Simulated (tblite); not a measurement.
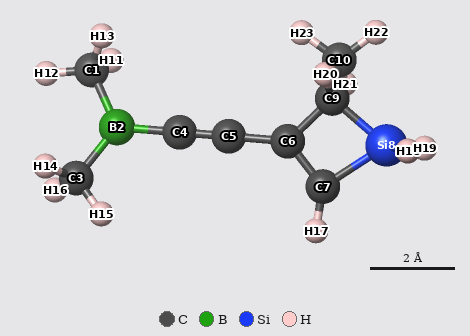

*The structure as given in the input (ball-and-stick view, seen at a tilt; atoms are numbered from 1 in the order of the input).*

Bond lengths as drawn: B–C 1.53 to 1.60 Å, C–C 1.20 to 1.54 Å, C–H 1.08 to 1.12 Å, C–Si 1.73 to 1.84 Å and H–Si 1.47 to 1.48 Å.

**Geometry relaxation, with input and output: C8H13BSi (part 1 of 3)**

The run: geometry relaxation of C8H13BSi. Method and program: GFN2-xTB geometry optimisation, gas phase (tblite 0.8.0).

It belongs to a series of runs on one base structure; here: H on C replaced by BMe2.

### Input
```
{"job": {"kind": "relax", "xc": "GFN2-xTB", "basis": "xTB"}, "charge": 0, "multiplicity": 1}
C      3.014500    -1.056600     1.771900
B      2.273200    -1.507800     0.426400
C      2.869400    -2.721400    -0.419100
C      1.005800    -0.776300    -0.031200
C      0.007900    -0.213100    -0.373800
C     -1.185100     0.472100    -0.808100
C     -2.208000     0.123300    -1.671100
Si    -3.151600     1.694300    -1.469500
C     -1.730800     1.832800    -0.486000
C     -2.054800     1.993000     1.006000
H      2.304700    -1.159100     2.627300
H      3.898600    -1.685000     1.957900
H      3.312800     0.008400     1.689400
H      3.895500    -2.473800    -0.753900
H      2.223000    -2.888000    -1.313800
H      2.878600    -3.636000     0.210800
H     -2.402500    -0.764300    -2.250200
H     -3.127200     2.509200    -2.690300
H     -4.409500     1.496500    -0.719600
H     -1.057100     2.642300    -0.847200
H     -2.694300     1.170400     1.377300
H     -2.570000     2.963100     1.181600
H     -1.097900     2.003000     1.595100
```

The first line tells a small driver script what to run in tblite; the rest is the geometry in Å.

Launched with:
```bash
OMP_NUM_THREADS=1 python <driver script> task.json out
```

### Output
```
step      E/eV     max force
  0    -722.63241    6.917
  1    -723.08616    5.805
  2    -723.28434    3.641
  3    -723.42224    0.697
  4    -723.48643    0.595
  5    -723.57879    0.642
  6    -723.61406    0.422
  7    -723.64606    0.321
  8    -723.66852    0.355
  9    -723.68619    0.393
 10    -723.69743    0.195
 11    -723.70533    0.216
 12    -723.71216    0.224
 13    -723.71789    0.225
 14    -723.72069    0.108
 15    -723.72223    0.094
 16    -723.72377    0.112
 17    -723.72561    0.142
 18    -723.72737    0.121
 19    -723.72893    0.133
 20    -723.73062    0.129
 21    -723.73273    0.154
 22    -723.73493    0.142
 23    -723.73662    0.098
 24    -723.73780    0.089
 25    -723.73889    0.092
 26    -723.73997    0.086
 27    -723.74083    0.057
 28    -723.74137    0.048
 29    -723.74176    0.049
 30    -723.74214    0.068
 31    -723.74250    0.057
 32    -723.74279    0.037
 33    -723.74300    0.044
 34    -723.74321    0.041
 35    -723.74344    0.049
 36    -723.74367    0.035
 37    -723.74386    0.040
 38    -723.74398    0.033
 39    -723.74409    0.029
 40    -723.74420    0.030
 41    -723.74434    0.036
 42    -723.74447    0.036
 43    -723.74458    0.025
 44    -723.74471    0.029
 45    -723.74488    0.038
 46    -723.74509    0.055
 47    -723.74527    0.042
 48    -723.74538    0.029
 49    -723.74549    0.027
 50    -723.74565    0.047
 51    -723.74586    0.062
 52    -723.74606    0.048
 53    -723.74620    0.028
 54    -723.74631    0.029
 55    -723.74643    0.042
 56    -723.74657    0.045
 57    -723.74667    0.025
 58    -723.74671    0.013
 59    -723.74675    0.015
 60    -723.74678    0.022
 61    -723.74683    0.020
 62    -723.74689    0.019
 63    -723.74696    0.017
 64    -723.74704    0.028
 65    -723.74714    0.032
 66    -723.74723    0.024
 67    -723.74730    0.018
 68    -723.74735    0.014
 69    -723.74739    0.016
 70    -723.74742    0.013
 71    -723.74746    0.015
 72    -723.74751    0.019
 73    -723.74757    0.023
 74    -723.74765    0.022
 75    -723.74773    0.018
 76    -723.74780    0.016
 77    -723.74785    0.015
 78    -723.74790    0.018
 79    -723.74796    0.019
 80    -723.74805    0.026
 81    -723.74820    0.035
 82    -723.74839    0.033
 83    -723.74857    0.026
 84    -723.74871    0.024
 85    -723.74883    0.024
 86    -723.74898    0.037
 87    -723.74918    0.044
 88    -723.74937    0.034
 89    -723.74955    0.024
 90    -723.74971    0.032
 91    -723.74988    0.039
 92    -723.75006    0.037
 93    -723.75018    0.021
 94    -723.75027    0.021
 95    -723.75035    0.022
 96    -723.75048    0.029
 97    -723.75059    0.023
 98    -723.75067    0.018
 99    -723.75073    0.019
100    -723.75077    0.017
101    -723.75082    0.017
102    -723.75088    0.015
103    -723.75093    0.015
104    -723.75100    0.020
105    -723.75108    0.044
106    -723.75114    0.057
107    -723.75121    0.020
108    -723.75128    0.020
109    -723.75132    0.019
110    -723.75137    0.014
111    -723.75142    0.014
112    -723.75145    0.017
113    -723.75148    0.017
114    -723.75151    0.016
115    -723.75155    0.015
116    -723.75160    0.017
117    -723.75168    0.018
118    -723.75177    0.025
119    -723.75190    0.029
120    -723.75207    0.032
121    -723.75224    0.027
122    -723.75237    0.022
123    -723.75247    0.022
124    -723.75255    0.017
125    -723.75264    0.018
126    -723.75272    0.019
127    -723.75278    0.013
128    -723.75282    0.011
129    -723.75286    0.012
130    -723.75289    0.015
131    -723.75295    0.016
132    -723.75300    0.019
133    -723.75305    0.022
134    -723.75311    0.023
135    -723.75318    0.025
136    -723.75329    0.023
137    -723.75342    0.026
138    -723.75359    0.041
139    -723.75383    0.059
140    -723.75425    0.075
141    -723.75496    0.083
142    -723.75559    0.080
143    -723.75502    0.210
144    -723.75751    0.077
145    -723.75822    0.072
146    -723.75905    0.053
147    -723.75977    0.089
148    -723.76068    0.060
149    -723.76149    0.055
150    -723.76242    0.061
151    -723.76299    0.069
152    -723.76330    0.068
153    -723.76390    0.056
154    -723.76433    0.052
155    -723.76469    0.037
156    -723.76511    0.038
157    -723.76559    0.039
158    -723.76606    0.035
159    -723.76645    0.038
160    -723.76670    0.052
161    -723.76703    0.053
162    -723.76732    0.036
163    -723.76764    0.029
164    -723.76787    0.033
165    -723.76831    0.036
166    -723.76872    0.045
167    -723.76921    0.052
168    -723.76974    0.062
169    -723.76997    0.117
170    -723.77040    0.067
171    -723.77090    0.039
172    -723.77133    0.060
173    -723.77180    0.066
174    -723.77225    0.040
175    -723.77266    0.053
176    -723.77296    0.051
177    -723.77320    0.044
178    -723.77346    0.036
179    -723.77373    0.038
180    -723.77394    0.035
181    -723.77416    0.036
182    -723.77443    0.038
183    -723.77454    0.060
184    -723.77477    0.027
185    -723.77489    0.019
186    -723.77501    0.017
187    -723.77513    0.023
188    -723.77523    0.025
189    -723.77533    0.021
190    -723.77541    0.020
191    -723.77545    0.024
192    -723.77549    0.016
193    -723.77553    0.011
194    -723.77559    0.014
195    -723.77563    0.017
196    -723.77567    0.015
197    -723.77570    0.014
198    -723.77573    0.013
199    -723.77577    0.020
200    -723.77582    0.021
201    -723.77588    0.019
202    -723.77594    0.023
203    -723.77603    0.025
204    -723.77613    0.029
205    -723.77626    0.028
206    -723.77641    0.027
207    -723.77653    0.021
208    -723.77664    0.024
209    -723.77675    0.025
210    -723.77690    0.029
211    -723.77699    0.080
212    -723.77709    0.026
213    -723.77719    0.038
214    -723.77734    0.027
215    -723.77742    0.025
216    -723.77753    0.020
217    -723.77768    0.025
218    -723.77777    0.021
219    -723.77785    0.015
220    -723.77790    0.013
221    -723.77793    0.011
222    -723.77795    0.009
```

### Trajectory as extended XYZ (Å, eV, eV/Å), 21 of the 223 frames kept, from step=0 to step=222
```
23
Properties=species:S:1:pos:R:3:forces:R:3 step=0 energy=-722.63241
C     3.0145   -1.0566    1.7719   -0.4290  -0.0460  -0.1300
B     2.2732   -1.5078    0.4264   -0.1990   0.2690   0.0830
C     2.8694   -2.7214   -0.4191   -0.6350   0.2530  -0.2990
C     1.0058   -0.7763   -0.0312    2.2430  -1.2660   0.8390
C     0.0079   -0.2131   -0.3738   -3.1360   1.8330  -1.1220
C    -1.1851    0.4721   -0.8081   -0.6350  -1.1860  -1.2540
C    -2.2080    0.1233   -1.6711    1.1780  -1.3080   0.2050
Si   -3.1516    1.6943   -1.4695   -5.0420  -0.5760  -3.4960
C    -1.7308    1.8328   -0.4860    4.9650   2.0590   4.3530
C    -2.0548    1.9930    1.0060    0.9530   0.6220   0.6850
H     2.3047   -1.1591    2.6273    0.6700   0.2170  -0.5240
H     3.8986   -1.6850    1.9579   -0.3340   0.4460   0.1130
H     3.3128    0.0084    1.6894   -0.1310  -0.6610   0.2750
H     3.8955   -2.4738   -0.7539   -0.5730  -0.3990   0.2180
H     2.2230   -2.8880   -1.3138    0.7250  -0.2020   0.5820
H     2.8786   -3.6360    0.2108    0.1820   0.5360  -0.5910
H    -2.4025   -0.7643   -2.2502    0.4480  -0.3630   0.1160
H    -3.1272    2.5092   -2.6903   -0.2800   0.0730   0.1330
H    -4.4095    1.4965   -0.7196    0.1290   0.2680  -0.2810
H    -1.0571    2.6423   -0.8472    0.0980  -0.2860   0.7270
H    -2.6943    1.1704    1.3773    0.3990   0.4590  -0.2930
H    -2.5700    2.9631    1.1816    0.3000  -0.6680  -0.0430
H    -1.0979    2.0030    1.5951   -0.8980  -0.0730  -0.2950
23
Properties=species:S:1:pos:R:3:forces:R:3 step=11 energy=-723.70533
C     2.9726   -1.0495    1.7472   -0.0780  -0.0360  -0.1190
B     2.2147   -1.4734    0.4104   -0.0200   0.0260   0.0040
C     2.8075   -2.6816   -0.4400   -0.0690   0.1300   0.0860
C     0.9615   -0.7467   -0.0296    0.0060  -0.0220  -0.0290
C    -0.0536   -0.1954   -0.4221    0.1190  -0.0870   0.0750
C    -1.2160    0.4607   -0.8525    0.0650   0.0110   0.1080
C    -2.1883    0.0416   -1.6982    0.1830   0.0150   0.1130
Si   -3.1932    1.6261   -1.5602   -0.0270   0.0030  -0.0690
C    -1.6543    1.8573   -0.4222    0.0460   0.0200   0.0400
C    -1.9809    2.0112    1.0575    0.0380  -0.0230  -0.0200
H     2.3177   -1.1335    2.6172    0.0320   0.0370  -0.0890
H     3.8563   -1.6587    1.9400   -0.0820   0.0610  -0.0090
H     3.2939   -0.0063    1.7068   -0.0720  -0.0810  -0.0030
H     3.8383   -2.4636   -0.7295   -0.1080  -0.0080  -0.0190
H     2.2460   -2.9326   -1.3406    0.0620   0.0430   0.1100
H     2.8632   -3.5745    0.1874   -0.0410   0.0550  -0.0810
H    -2.2287   -0.9122   -2.2038   -0.0010   0.0520   0.0220
H    -3.2562    2.5196   -2.7108   -0.0510   0.0010  -0.0760
H    -4.4533    1.5536   -0.8238   -0.0500   0.0050  -0.0550
H    -0.9262    2.6239   -0.7063   -0.0250  -0.0920  -0.0240
H    -2.6279    1.1958    1.3728   -0.0250   0.0080   0.0830
H    -2.5028    2.9537    1.2208   -0.0100  -0.0360   0.0060
H    -1.0951    2.0115    1.6896    0.1060  -0.0830  -0.0510
23
Properties=species:S:1:pos:R:3:forces:R:3 step=22 energy=-723.73493
C     2.9481   -1.0406    1.7370   -0.0070   0.0140   0.0100
B     2.2110   -1.4732    0.4104   -0.0650   0.0290  -0.0210
C     2.7900   -2.6670   -0.4447   -0.0230   0.0180  -0.0040
C     0.9642   -0.7497   -0.0198   -0.0700   0.0240   0.0050
C    -0.0560   -0.1837   -0.3680    0.0170  -0.0580  -0.0700
C    -1.2124    0.4635   -0.8186    0.0360   0.0320   0.0290
C    -2.1612    0.0381   -1.6841    0.0840   0.0120   0.0340
Si   -3.1765    1.6189   -1.5818   -0.1290   0.0140  -0.0580
C    -1.6604    1.8603   -0.4095    0.0850  -0.0430   0.0240
C    -1.9511    1.9995    1.0783    0.0250  -0.0040  -0.0340
H     2.2805   -1.1171    2.5932   -0.0110   0.0200   0.0430
H     3.8328   -1.6349    1.9479    0.0280   0.0010   0.0340
H     3.2507    0.0036    1.6826    0.0090   0.0420   0.0290
H     3.8161   -2.4541   -0.7432   -0.0120   0.0000  -0.0460
H     2.2137   -2.8947   -1.3375    0.0330  -0.0330  -0.0210
H     2.8434   -3.5679    0.1662   -0.0280  -0.0200  -0.0270
H    -2.1864   -0.9139   -2.1910   -0.0010   0.0010   0.0120
H    -3.2737    2.4802   -2.7605    0.0520  -0.0230   0.0100
H    -4.4672    1.5446   -0.8966    0.0010  -0.0120   0.0030
H    -0.9234    2.6148   -0.7032   -0.0590  -0.0250   0.0100
H    -2.6039    1.1964    1.4143   -0.0200  -0.0160  -0.0060
H    -2.4492    2.9470    1.2743    0.0370   0.0220   0.0390
H    -1.0339    1.9568    1.6645    0.0180   0.0070   0.0040
23
Properties=species:S:1:pos:R:3:forces:R:3 step=33 energy=-723.74300
C     2.9348   -1.0264    1.7460    0.0020   0.0040   0.0120
B     2.2028   -1.4739    0.4167   -0.0020   0.0090   0.0100
C     2.7749   -2.6604   -0.4581    0.0040   0.0010   0.0100
C     0.9522   -0.7574   -0.0066    0.0070   0.0120  -0.0040
C    -0.0559   -0.1848   -0.3741   -0.0110   0.0080  -0.0140
C    -1.2078    0.4692   -0.8192   -0.0010   0.0010  -0.0020
C    -2.1527    0.0361   -1.6830    0.0000  -0.0010   0.0000
Si   -3.1838    1.6084   -1.5835    0.0160  -0.0410  -0.0010
C    -1.6656    1.8587   -0.4043   -0.0180  -0.0050  -0.0050
C    -1.9266    1.9921    1.0893   -0.0020  -0.0130   0.0010
H     2.2632   -1.0945    2.6013   -0.0110  -0.0130   0.0020
H     3.8240   -1.6091    1.9739   -0.0010  -0.0070  -0.0030
H     3.2305    0.0211    1.6899   -0.0020   0.0030  -0.0210
H     3.7986   -2.4503   -0.7667    0.0020   0.0040   0.0020
H     2.1970   -2.8818   -1.3524   -0.0090   0.0230   0.0100
H     2.8244   -3.5710    0.1386    0.0030  -0.0080  -0.0010
H    -2.1668   -0.9179   -2.1874   -0.0100   0.0160   0.0060
H    -3.2345    2.4490   -2.7790    0.0000   0.0140   0.0150
H    -4.4839    1.5269   -0.9212   -0.0050   0.0070   0.0050
H    -0.9466    2.6239   -0.7090    0.0070  -0.0110   0.0030
H    -2.5930    1.2018    1.4313   -0.0020  -0.0060  -0.0110
H    -2.3936    2.9499    1.3145    0.0410  -0.0010  -0.0120
H    -0.9964    1.9175    1.6530   -0.0060   0.0040  -0.0010
23
Properties=species:S:1:pos:R:3:forces:R:3 step=44 energy=-723.74471
C     2.9293   -1.0235    1.7544    0.0010   0.0030   0.0010
B     2.2010   -1.4697    0.4241    0.0110   0.0030   0.0040
C     2.7700   -2.6539   -0.4553   -0.0050   0.0090  -0.0010
C     0.9589   -0.7449   -0.0080   -0.0050  -0.0130  -0.0070
C    -0.0518   -0.1855   -0.3877   -0.0030  -0.0060   0.0070
C    -1.2077    0.4624   -0.8278   -0.0090   0.0130  -0.0020
C    -2.1568    0.0287   -1.6864   -0.0120   0.0010   0.0040
Si   -3.1882    1.6000   -1.5790   -0.0060   0.0030  -0.0080
C    -1.6652    1.8490   -0.4073   -0.0120   0.0250  -0.0100
C    -1.9145    1.9839    1.0872   -0.0020  -0.0080  -0.0040
H     2.2565   -1.0897    2.6091    0.0040  -0.0030  -0.0020
H     3.8189   -1.6058    1.9825   -0.0060   0.0060   0.0090
H     3.2223    0.0244    1.6889    0.0100  -0.0030   0.0140
H     3.7925   -2.4406   -0.7663   -0.0060  -0.0040   0.0010
H     2.1855   -2.8597   -1.3489    0.0090  -0.0080  -0.0030
H     2.8202   -3.5724    0.1295   -0.0010   0.0140  -0.0030
H    -2.1723   -0.9249   -2.1904   -0.0120   0.0030  -0.0090
H    -3.2262    2.4579   -2.7641   -0.0140  -0.0110   0.0170
H    -4.4917    1.5259   -0.9191    0.0270  -0.0010  -0.0080
H    -0.9491    2.6155   -0.7149    0.0190  -0.0030  -0.0110
H    -2.5973    1.2081    1.4288   -0.0050  -0.0060   0.0130
H    -2.3558    2.9531    1.3146    0.0180  -0.0060  -0.0010
H    -0.9833    1.8886    1.6460   -0.0030  -0.0080  -0.0010
```

Timing: the GFN2-xTB geometry optimisation behind this (23 atoms in its input) took 4 s of wall time on one thread of Arm Neoverse N1, with a peak memory of 0.18 GiB. The host was shared, so the time is rough.
